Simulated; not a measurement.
**Molecular dynamics of BHClF₃ (part 1 of 3)**

BHClF₃, computed with RKS LDA/def2-SVP.

It belongs to a series of runs on one base structure; here: dynamics from the highest image of the converged band.

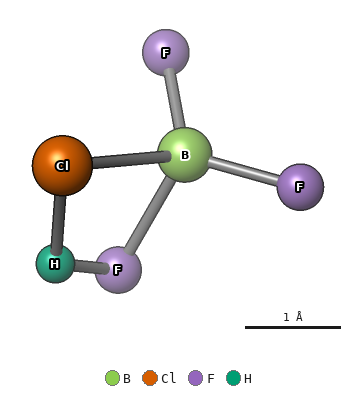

Figure 1. The starting structure (ball-and-stick view, seen at a tilt). Bond lengths as drawn: B–Cl 1.98 Å, B–F 1.32 to 1.55 Å, Cl–H 1.60 Å and F–H 1.14 Å.

**The input**
```yaml
crystal:
  periodic: [false, false, false]
  atoms:
    - { symbol: B, position_ang: [0.011761, -0.200196, 0.06113] }
    - { symbol: Cl, position_ang: [0.003353, 0.230453, 1.9931] }
    - { symbol: F, position_ang: [1.145371, 0.14812, -0.51415] }
    - { symbol: F, position_ang: [-1.14213, 0.083479, -0.509313] }
    - { symbol: F, position_ang: [0.055638, -1.700948, 0.426922] }
    - { symbol: H, position_ang: [0.046306, -1.290106, 1.493011] }
basis:
  gaussian: { orbitals: def2-SVP }
hamiltonian:
  xc: lda
md:
  timestep: 0.5
  n_steps: 200
  ensemble: nve
  temperature: 100.0
  initial_velocities: maxwell_boltzmann
  seed: 3428
```

Run on 1 thread of Arm Neoverse V2, 24 GiB of memory available, shared host.

Run as:
```bash
dft run input.yaml --threads 1 --pin off --max-ram 2048MiB --backend cpu --events-out ev --progress --plain --runs-dir out
```

**Output**
```
Engine: dft, aarch64-unknown-linux-gnu
Functional definition: SPW92
  exchange = slater_x
  correlation = pw_c
851 factors; their error is unknown
mean field evaluation 1: about -21257.5635 eV, gradient 3.9e1 eV
mean field evaluation 2: about -21252.7000 eV, gradient 7.0e1 eV
mean field evaluation 4: about -21259.7587 eV, gradient 1.1e0 eV
mean field evaluation 8: about -21259.7670 eV, gradient 2.8e-2 eV
mean field evaluation 16: about -21259.7205 eV, gradient 3.8e-5 eV
mean field -21259.72050677 eV, -781.2803182677 hartree, gradient 3.8e-5 eV, S^2 0.000000; 0 other end points of the search recorded, 0 dependent functions left out
the calculation of the forces begins
reference -21259.72053128 eV, -781.2803191686 hartree; 25, 25 occupied and 54, 54 virtual orbitals, 851 factors
md step     0: t =     0.00 fs  T =   100.0 K  F+E_penalty+E_count = -21259.72050677 eV  E_kin = 0.051704 eV  conserved = -21259.66880277 eV  (25 SCF iters)
these checks for a lower state are left out or cut short: starts, cluster_reference, orbital_swaps, neighbouring_geometries, increment
851 factors; their error is unknown
mean field -21259.72014906 eV, -781.2803051222 hartree, gradient 7.6e-6 eV, S^2 0.000000; 0 other end points of the search recorded, 0 dependent functions left out
the calculation of the forces begins
reference -21259.72017357 eV, -781.2803060228 hartree; 25, 25 occupied and 54, 54 virtual orbitals, 851 factors
md step     1: t =     0.50 fs  T =    99.3 K  F+E_penalty+E_count = -21259.72014906 eV  E_kin = 0.051344 eV  conserved = -21259.66880523 eV  (28 SCF iters)
[... from here on the SCF iterations and repeated set-up lines of each step are left out, up to the last step ...]
md step     2: t =     1.00 fs  T =    97.5 K  F+E_penalty+E_count = -21259.71920376 eV  E_kin = 0.050399 eV  conserved = -21259.66880490 eV  (28 SCF iters)
md step     3: t =     1.50 fs  T =    94.6 K  F+E_penalty+E_count = -21259.71769335 eV  E_kin = 0.048892 eV  conserved = -21259.66880126 eV  (29 SCF iters)
md step     4: t =     2.00 fs  T =    90.7 K  F+E_penalty+E_count = -21259.71569190 eV  E_kin = 0.046898 eV  conserved = -21259.66879437 eV  (28 SCF iters)
md step     5: t =     2.50 fs  T =    86.1 K  F+E_penalty+E_count = -21259.71332571 eV  E_kin = 0.044541 eV  conserved = -21259.66878435 eV  (28 SCF iters)
md step     6: t =     3.00 fs  T =    81.2 K  F+E_penalty+E_count = -21259.71076856 eV  E_kin = 0.041997 eV  conserved = -21259.66877176 eV  (28 SCF iters)
md step     7: t =     3.50 fs  T =    76.3 K  F+E_penalty+E_count = -21259.70822929 eV  E_kin = 0.039471 eV  conserved = -21259.66875836 eV  (28 SCF iters)
md step     8: t =     4.00 fs  T =    71.9 K  F+E_penalty+E_count = -21259.70592874 eV  E_kin = 0.037183 eV  conserved = -21259.66874574 eV  (28 SCF iters)
md step     9: t =     4.50 fs  T =    68.3 K  F+E_penalty+E_count = -21259.70407199 eV  E_kin = 0.035336 eV  conserved = -21259.66873594 eV  (29 SCF iters)
md step    10: t =     5.00 fs  T =    65.9 K  F+E_penalty+E_count = -21259.70281674 eV  E_kin = 0.034086 eV  conserved = -21259.66873074 eV  (28 SCF iters)
md step    11: t =     5.50 fs  T =    64.8 K  F+E_penalty+E_count = -21259.70224590 eV  E_kin = 0.033515 eV  conserved = -21259.66873129 eV  (28 SCF iters)
md step    12: t =     6.00 fs  T =    65.0 K  F+E_penalty+E_count = -21259.70235103 eV  E_kin = 0.033613 eV  conserved = -21259.66873764 eV  (28 SCF iters)
md step    13: t =     6.50 fs  T =    66.3 K  F+E_penalty+E_count = -21259.70303219 eV  E_kin = 0.034284 eV  conserved = -21259.66874864 eV  (29 SCF iters)
md step    14: t =     7.00 fs  T =    68.4 K  F+E_penalty+E_count = -21259.70411594 eV  E_kin = 0.035354 eV  conserved = -21259.66876229 eV  (28 SCF iters)
md step    15: t =     7.50 fs  T =    70.8 K  F+E_penalty+E_count = -21259.70538753 eV  E_kin = 0.036612 eV  conserved = -21259.66877601 eV  (28 SCF iters)
md step    16: t =     8.00 fs  T =    73.2 K  F+E_penalty+E_count = -21259.70663102 eV  E_kin = 0.037844 eV  conserved = -21259.66878736 eV  (29 SCF iters)
md step    17: t =     8.50 fs  T =    75.2 K  F+E_penalty+E_count = -21259.70766754 eV  E_kin = 0.038873 eV  conserved = -21259.66879448 eV  (26 SCF iters)
md step    18: t =     9.00 fs  T =    76.6 K  F+E_penalty+E_count = -21259.70838440 eV  E_kin = 0.039588 eV  conserved = -21259.66879646 eV  (29 SCF iters)
md step    19: t =     9.50 fs  T =    77.3 K  F+E_penalty+E_count = -21259.70874974 eV  E_kin = 0.039956 eV  conserved = -21259.66879336 eV  (28 SCF iters)
md step    20: t =    10.00 fs  T =    77.4 K  F+E_penalty+E_count = -21259.70881175 eV  E_kin = 0.040026 eV  conserved = -21259.66878612 eV  (27 SCF iters)
md step    21: t =    10.50 fs  T =    77.2 K  F+E_penalty+E_count = -21259.70868430 eV  E_kin = 0.039908 eV  conserved = -21259.66877625 eV  (27 SCF iters)
md step    22: t =    11.00 fs  T =    76.9 K  F+E_penalty+E_count = -21259.70852294 eV  E_kin = 0.039757 eV  conserved = -21259.66876558 eV  (27 SCF iters)
md step    23: t =    11.50 fs  T =    76.9 K  F+E_penalty+E_count = -21259.70849593 eV  E_kin = 0.039740 eV  conserved = -21259.66875599 eV  (27 SCF iters)
md step    24: t =    12.00 fs  T =    77.4 K  F+E_penalty+E_count = -21259.70875449 eV  E_kin = 0.040005 eV  conserved = -21259.66874915 eV  (27 SCF iters)
md step    25: t =    12.50 fs  T =    78.6 K  F+E_penalty+E_count = -21259.70940619 eV  E_kin = 0.040660 eV  conserved = -21259.66874638 eV  (27 SCF iters)
md step    26: t =    13.00 fs  T =    80.7 K  F+E_penalty+E_count = -21259.71049421 eV  E_kin = 0.041746 eV  conserved = -21259.66874850 eV  (27 SCF iters)
md step    27: t =    13.50 fs  T =    83.6 K  F+E_penalty+E_count = -21259.71198489 eV  E_kin = 0.043229 eV  conserved = -21259.66875569 eV  (27 SCF iters)
md step    28: t =    14.00 fs  T =    87.0 K  F+E_penalty+E_count = -21259.71376587 eV  E_kin = 0.044998 eV  conserved = -21259.66876739 eV  (27 SCF iters)
md step    29: t =    14.50 fs  T =    90.7 K  F+E_penalty+E_count = -21259.71565645 eV  E_kin = 0.046874 eV  conserved = -21259.66878215 eV  (28 SCF iters)
md step    30: t =    15.00 fs  T =    94.1 K  F+E_penalty+E_count = -21259.71743178 eV  E_kin = 0.048634 eV  conserved = -21259.66879765 eV  (27 SCF iters)
md step    31: t =    15.50 fs  T =    96.8 K  F+E_penalty+E_count = -21259.71886076 eV  E_kin = 0.050050 eV  conserved = -21259.66881079 eV  (26 SCF iters)
md step    32: t =    16.00 fs  T =    98.5 K  F+E_penalty+E_count = -21259.71975504 eV  E_kin = 0.050937 eV  conserved = -21259.66881814 eV  (27 SCF iters)
md step    33: t =    16.50 fs  T =    99.0 K  F+E_penalty+E_count = -21259.72002199 eV  E_kin = 0.051205 eV  conserved = -21259.66881671 eV  (26 SCF iters)
md step    34: t =    17.00 fs  T =    98.5 K  F+E_penalty+E_count = -21259.71970925 eV  E_kin = 0.050904 eV  conserved = -21259.66880504 eV  (26 SCF iters)
md step    35: t =    17.50 fs  T =    97.2 K  F+E_penalty+E_count = -21259.71902395 eV  E_kin = 0.050240 eV  conserved = -21259.66878425 eV  (26 SCF iters)
md step    36: t =    18.00 fs  T =    95.8 K  F+E_penalty+E_count = -21259.71831090 eV  E_kin = 0.049552 eV  conserved = -21259.66875871 eV  (26 SCF iters)
md step    37: t =    18.50 fs  T =    95.2 K  F+E_penalty+E_count = -21259.71798185 eV  E_kin = 0.049246 eV  conserved = -21259.66873536 eV  (26 SCF iters)
md step    38: t =    19.00 fs  T =    96.1 K  F+E_penalty+E_count = -21259.71840690 eV  E_kin = 0.049685 eV  conserved = -21259.66872177 eV  (26 SCF iters)
md step    39: t =    19.50 fs  T =    98.8 K  F+E_penalty+E_count = -21259.71979851 eV  E_kin = 0.051075 eV  conserved = -21259.66872326 eV  (26 SCF iters)
md step    40: t =    20.00 fs  T =   103.3 K  F+E_penalty+E_count = -21259.72213083 eV  E_kin = 0.053390 eV  conserved = -21259.66874063 eV  (27 SCF iters)
md step    41: t =    20.50 fs  T =   109.0 K  F+E_penalty+E_count = -21259.72512939 eV  E_kin = 0.056360 eV  conserved = -21259.66876947 eV  (27 SCF iters)
md step    42: t =    21.00 fs  T =   115.2 K  F+E_penalty+E_count = -21259.72834012 eV  E_kin = 0.059538 eV  conserved = -21259.66880172 eV  (27 SCF iters)
md step    43: t =    21.50 fs  T =   120.7 K  F+E_penalty+E_count = -21259.73125453 eV  E_kin = 0.062426 eV  conserved = -21259.66882856 eV  (27 SCF iters)
md step    44: t =    22.00 fs  T =   124.9 K  F+E_penalty+E_count = -21259.73344703 eV  E_kin = 0.064604 eV  conserved = -21259.66884330 eV  (27 SCF iters)
md step    45: t =    22.50 fs  T =   127.3 K  F+E_penalty+E_count = -21259.73468048 eV  E_kin = 0.065837 eV  conserved = -21259.66884304 eV  (27 SCF iters)
md step    46: t =    23.00 fs  T =   127.9 K  F+E_penalty+E_count = -21259.73495340 eV  E_kin = 0.066125 eV  conserved = -21259.66882876 eV  (27 SCF iters)
md step    47: t =    23.50 fs  T =   127.0 K  F+E_penalty+E_count = -21259.73448559 eV  E_kin = 0.065681 eV  conserved = -21259.66880466 eV  (27 SCF iters)
md step    48: t =    24.00 fs  T =   125.5 K  F+E_penalty+E_count = -21259.73365449 eV  E_kin = 0.064878 eV  conserved = -21259.66877643 eV  (27 SCF iters)
md step    49: t =    24.50 fs  T =   124.1 K  F+E_penalty+E_count = -21259.73290446 eV  E_kin = 0.064154 eV  conserved = -21259.66875024 eV  (27 SCF iters)
md step    50: t =    25.00 fs  T =   123.6 K  F+E_penalty+E_count = -21259.73264824 eV  E_kin = 0.063917 eV  conserved = -21259.66873169 eV  (27 SCF iters)
md step    51: t =    25.50 fs  T =   124.7 K  F+E_penalty+E_count = -21259.73317750 eV  E_kin = 0.064452 eV  conserved = -21259.66872508 eV  (27 SCF iters)
md step    52: t =    26.00 fs  T =   127.4 K  F+E_penalty+E_count = -21259.73459479 eV  E_kin = 0.065862 eV  conserved = -21259.66873257 eV  (27 SCF iters)
md step    53: t =    26.50 fs  T =   131.6 K  F+E_penalty+E_count = -21259.73677912 eV  E_kin = 0.068025 eV  conserved = -21259.66875425 eV  (27 SCF iters)
md step    54: t =    27.00 fs  T =   136.6 K  F+E_penalty+E_count = -21259.73939298 eV  E_kin = 0.070607 eV  conserved = -21259.66878623 eV  (27 SCF iters)
md step    55: t =    27.50 fs  T =   141.4 K  F+E_penalty+E_count = -21259.74194488 eV  E_kin = 0.073123 eV  conserved = -21259.66882148 eV  (27 SCF iters)
md step    56: t =    28.00 fs  T =   145.2 K  F+E_penalty+E_count = -21259.74390610 eV  E_kin = 0.075056 eV  conserved = -21259.66884963 eV  (27 SCF iters)
md step    57: t =    28.50 fs  T =   147.0 K  F+E_penalty+E_count = -21259.74487256 eV  E_kin = 0.076013 eV  conserved = -21259.66885970 eV  (26 SCF iters)
md step    58: t =    29.00 fs  T =   146.8 K  F+E_penalty+E_count = -21259.74473109 eV  E_kin = 0.075887 eV  conserved = -21259.66884429 eV  (27 SCF iters)
md step    59: t =    29.50 fs  T =   145.0 K  F+E_penalty+E_count = -21259.74376461 eV  E_kin = 0.074960 eV  conserved = -21259.66880465 eV  (27 SCF iters)
md step    60: t =    30.00 fs  T =   142.9 K  F+E_penalty+E_count = -21259.74262157 eV  E_kin = 0.073868 eV  conserved = -21259.66875338 eV  (27 SCF iters)
md step    61: t =    30.50 fs  T =   142.0 K  F+E_penalty+E_count = -21259.74211330 eV  E_kin = 0.073402 eV  conserved = -21259.66871167 eV  (27 SCF iters)
md step    62: t =    31.00 fs  T =   143.5 K  F+E_penalty+E_count = -21259.74288886 eV  E_kin = 0.074189 eV  conserved = -21259.66869966 eV  (27 SCF iters)
md step    63: t =    31.50 fs  T =   147.8 K  F+E_penalty+E_count = -21259.74513056 eV  E_kin = 0.076405 eV  conserved = -21259.66872541 eV  (27 SCF iters)
md step    64: t =    32.00 fs  T =   154.1 K  F+E_penalty+E_count = -21259.74843541 eV  E_kin = 0.079656 eV  conserved = -21259.66877954 eV  (27 SCF iters)
md step    65: t =    32.50 fs  T =   160.8 K  F+E_penalty+E_count = -21259.75196020 eV  E_kin = 0.083120 eV  conserved = -21259.66883988 eV  (27 SCF iters)
md step    66: t =    33.00 fs  T =   166.1 K  F+E_penalty+E_count = -21259.75476057 eV  E_kin = 0.085878 eV  conserved = -21259.66888290 eV  (27 SCF iters)
md step    67: t =    33.50 fs  T =   168.8 K  F+E_penalty+E_count = -21259.75615381 eV  E_kin = 0.087260 eV  conserved = -21259.66889407 eV  (27 SCF iters)
md step    68: t =    34.00 fs  T =   168.4 K  F+E_penalty+E_count = -21259.75594633 eV  E_kin = 0.087074 eV  conserved = -21259.66887263 eV  (27 SCF iters)
md step    69: t =    34.50 fs  T =   165.6 K  F+E_penalty+E_count = -21259.75445659 eV  E_kin = 0.085628 eV  conserved = -21259.66882843 eV  (27 SCF iters)
md step    70: t =    35.00 fs  T =   161.7 K  F+E_penalty+E_count = -21259.75236687 eV  E_kin = 0.083590 eV  conserved = -21259.66877670 eV  (27 SCF iters)
md step    71: t =    35.50 fs  T =   158.1 K  F+E_penalty+E_count = -21259.75048481 eV  E_kin = 0.081752 eV  conserved = -21259.66873290 eV  (27 SCF iters)
md step    72: t =    36.00 fs  T =   156.3 K  F+E_penalty+E_count = -21259.74949775 eV  E_kin = 0.080789 eV  conserved = -21259.66870905 eV  (27 SCF iters)
md step    73: t =    36.50 fs  T =   156.8 K  F+E_penalty+E_count = -21259.74978000 eV  E_kin = 0.081068 eV  conserved = -21259.66871178 eV  (27 SCF iters)
md step    74: t =    37.00 fs  T =   159.7 K  F+E_penalty+E_count = -21259.75128793 eV  E_kin = 0.082547 eV  conserved = -21259.66874101 eV  (27 SCF iters)
md step    75: t =    37.50 fs  T =   164.0 K  F+E_penalty+E_count = -21259.75356308 eV  E_kin = 0.084773 eV  conserved = -21259.66878960 eV  (27 SCF iters)
md step    76: t =    38.00 fs  T =   168.3 K  F+E_penalty+E_count = -21259.75585171 eV  E_kin = 0.087008 eV  conserved = -21259.66884348 eV  (27 SCF iters)
md step    77: t =    38.50 fs  T =   171.1 K  F+E_penalty+E_count = -21259.75733360 eV  E_kin = 0.088450 eV  conserved = -21259.66888339 eV  (25 SCF iters)
md step    78: t =    39.00 fs  T =   171.2 K  F+E_penalty+E_count = -21259.75742144 eV  E_kin = 0.088530 eV  conserved = -21259.66889119 eV  (27 SCF iters)
md step    79: t =    39.50 fs  T =   168.6 K  F+E_penalty+E_count = -21259.75603839 eV  E_kin = 0.087181 eV  conserved = -21259.66885784 eV  (27 SCF iters)
md step    80: t =    40.00 fs  T =   164.3 K  F+E_penalty+E_count = -21259.75374339 eV  E_kin = 0.084951 eV  conserved = -21259.66879192 eV  (27 SCF iters)
md step    81: t =    40.50 fs  T =   160.3 K  F+E_penalty+E_count = -21259.75158499 eV  E_kin = 0.082864 eV  conserved = -21259.66872052 eV  (27 SCF iters)
md step    82: t =    41.00 fs  T =   158.6 K  F+E_penalty+E_count = -21259.75067800 eV  E_kin = 0.082000 eV  conserved = -21259.66867810 eV  (27 SCF iters)
md step    83: t =    41.50 fs  T =   160.5 K  F+E_penalty+E_count = -21259.75167595 eV  E_kin = 0.082988 eV  conserved = -21259.66868786 eV  (22 SCF iters)
md step    84: t =    42.00 fs  T =   165.7 K  F+E_penalty+E_count = -21259.75442577 eV  E_kin = 0.085680 eV  conserved = -21259.66874623 eV  (22 SCF iters)
md step    85: t =    42.50 fs  T =   172.5 K  F+E_penalty+E_count = -21259.75802189 eV  E_kin = 0.089197 eV  conserved = -21259.66882526 eV  (28 SCF iters)
md step    86: t =    43.00 fs  T =   178.6 K  F+E_penalty+E_count = -21259.76122991 eV  E_kin = 0.092340 eV  conserved = -21259.66888942 eV  (27 SCF iters)
md step    87: t =    43.50 fs  T =   182.0 K  F+E_penalty+E_count = -21259.76303132 eV  E_kin = 0.094117 eV  conserved = -21259.66891433 eV  (27 SCF iters)
md step    88: t =    44.00 fs  T =   182.0 K  F+E_penalty+E_count = -21259.76300700 eV  E_kin = 0.094111 eV  conserved = -21259.66889559 eV  (27 SCF iters)
md step    89: t =    44.50 fs  T =   179.0 K  F+E_penalty+E_count = -21259.76141882 eV  E_kin = 0.092573 eV  conserved = -21259.66884579 eV  (27 SCF iters)
md step    90: t =    45.00 fs  T =   174.5 K  F+E_penalty+E_count = -21259.75902479 eV  E_kin = 0.090239 eV  conserved = -21259.66878568 eV  (28 SCF iters)
md step    91: t =    45.50 fs  T =   170.2 K  F+E_penalty+E_count = -21259.75675802 eV  E_kin = 0.088022 eV  conserved = -21259.66873583 eV  (28 SCF iters)
md step    92: t =    46.00 fs  T =   167.7 K  F+E_penalty+E_count = -21259.75540119 eV  E_kin = 0.086690 eV  conserved = -21259.66871097 eV  (28 SCF iters)
```

Timing: the LDA/def2-SVP dynamics run behind this (6 atoms in its input) needed 3.4 min on one thread of Arm Neoverse V2. The machine was shared, so the time is rough. The program was a development build.
